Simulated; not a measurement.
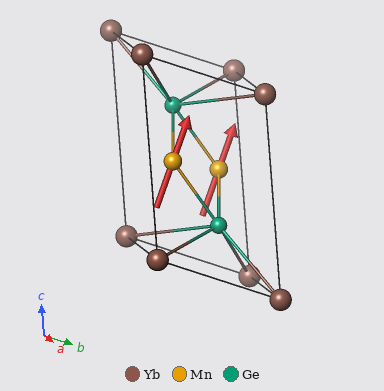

Ball-and-stick model, viewed slightly off an axis. The parallelepiped is the cell (the run's own, in a reduced setting). Arrows are the site magnetic moments above 0.25 μB; longer means larger, in their computed directions (spin part only); red points roughly along the largest moment (counted as +), blue roughly against it and purple across it.

This is the state reached for YbMn2Ge2. Results below were computed with DFT PBE+U, spin-orbit coupling, plane waves, PAW; the settings were a cutoff energy of 420 eV, k-points about 0.28 Å⁻¹ apart, Gaussian smearing of 0.05 eV, U_eff = 6.00 eV on Yb f, spinor wavefunctions.

Q: Which kind of magnetic order is this?

A: Ferromagnetic (within this cell). Site moments: 2 Mn +2.1 μB. The net spin moment of the whole cell is 4.3 μB.

Source of the structure: a structure type known for this compound. Earlier steps of the study, as a rule a relaxation of our own, may have changed the cell and positions, so they can lie some per cent off the listed ones. It went into a calculation with the program.

Cost: the PBE+U single point with spin-orbit coupling behind this (5 atoms in its input) took 2 min of wall time on 4 threads of Arm Neoverse V2, with a peak memory of 2.2 GiB. The host was shared with other jobs. The program was a development build.
